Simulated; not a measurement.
CH$_{6}$OSi···NH$_{3}$

The calculation's input:

```
crystal:
  periodic: [false, false, false]
  atoms:
    - { symbol: Si, position_ang: [0.768399, 0.818091, -0.485306] }
    - { symbol: "N", position_ang: [-1.946176, -0.356196, 0.561402] }
    - { symbol: H, position_ang: [2.038648, 1.491839, -0.9022] }
    - { symbol: H, position_ang: [-0.299001, 1.150261, -1.496905] }
    - { symbol: O, position_ang: [0.435464, 1.48169, 1.030942] }
    - { symbol: H, position_ang: [-1.026482, -0.799895, 0.564173] }
    - { symbol: C, position_ang: [1.083084, -1.037096, -0.500144] }
    - { symbol: H, position_ang: [-1.965266, 0.440033, -0.078659] }
    - { symbol: H, position_ang: [-2.209282, -0.060455, 1.508349] }
    - { symbol: H, position_ang: [-0.430463, 1.172029, 1.365879] }
    - { symbol: H, position_ang: [1.664894, -1.345748, 0.391372] }
    - { symbol: H, position_ang: [1.703898, -1.279187, -1.389411] }
    - { symbol: H, position_ang: [0.182084, -1.675267, -0.569592] }
basis:
  gaussian: { orbitals: def2-SVP }
hamiltonian:
  xc: blyp
relax:
  f_tol: 0.03
  max_steps: 50
output:
  orbitals: {}
```

Run with:

```sh
dft run input.yaml --threads 2 --pin off --max-ram 3072MiB --backend cpu --events-out ev --progress --plain --runs-dir out
```

The fields are those of the run's last geometry, not of the input's.

Method: RKS BLYP/def2-SVP.

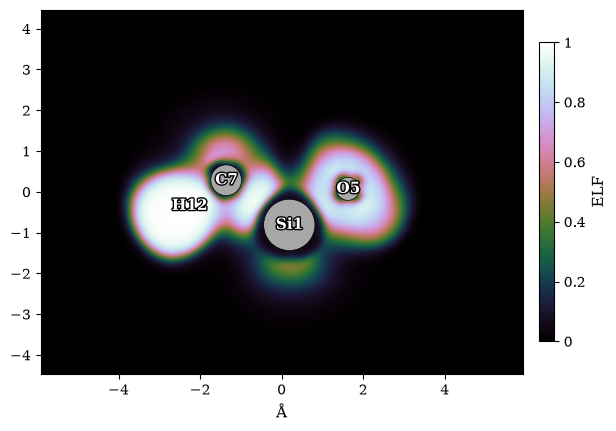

Figure 1. Electron localisation function on the plane of atoms O5, Si1 and C7. Grey discs cover the atomic cores.

**Read the bonding off the picture.**

The plane passes through Si, O, C and H nuclei.
Si–O (1.69 Å): the ELF peaks at about 0.90 between the atoms (a shared but strongly polarised pair).
C–Si (1.90 Å): the ELF peaks at about 0.95 between the atoms (a covalent bond).
C–H (1.11 Å): the ELF climbs to about 1 towards the hydrogen, as it does in any bond to H (a covalent bond by its length).
The ELF also peaks beside O5, away from the bonds: lone-pair regions.

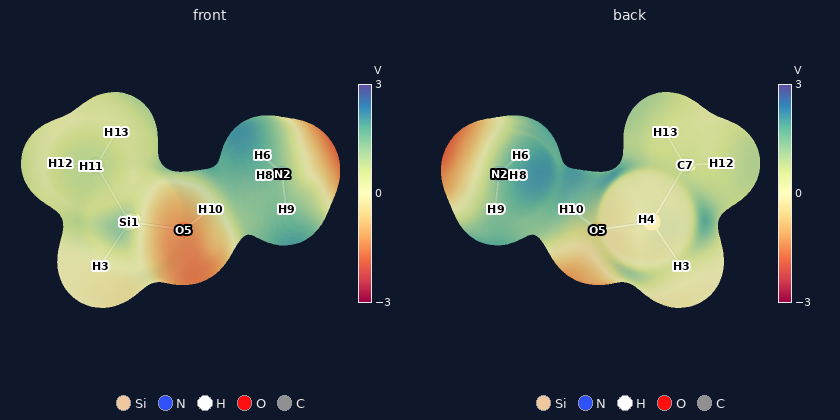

Figure 2. The electrostatic potential painted on the density surface at 0.004 e/bohr³, seen from the front and from behind; the colour scale runs from red (negative) to blue (positive).

**Describe the electrostatic potential map.**

The most negative region (about −1.8 V, or −42 kcal/mol for a unit charge) lies over N2, the most positive (about +2.2 V, or +51 kcal/mol for a unit charge) over Si1, H6 and H8. N2 is a likely acceptor of a hydrogen bond.

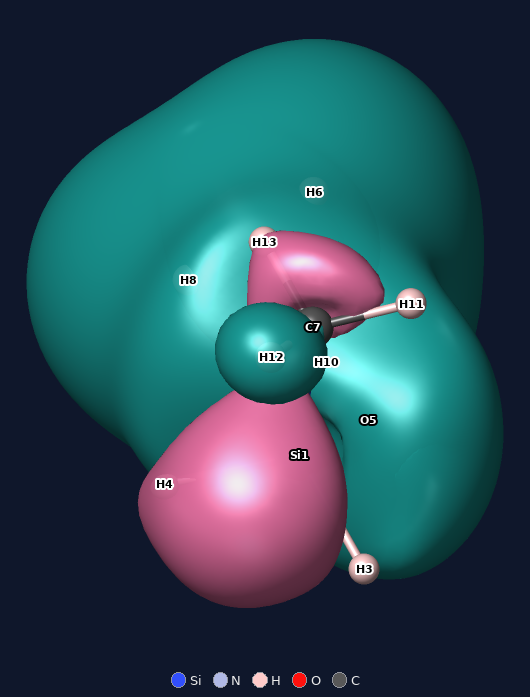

Figure 3. One frontier orbital at ±0.06 Å⁻³ᐟ² (teal and pink are the two phases), seen at an oblique angle.

**Which orbital is it: HOMO or LUMO?**

The LUMO, at −0.23 eV. It lies mainly on Si1 (about 20 %), N2 (about 15 %), H8 (about 15 %), H6 (about 10 %), H10 (about 10 %) and O5 (about 10 %).

Time and hardware: the BLYP/def2-SVP relaxation behind this (13 atoms in its input) took 27 s on 2 threads of Intel Xeon Platinum 8488C (Sapphire Rapids), with a peak memory of 0.17 GiB. The host was shared with other jobs. The program was a development build.
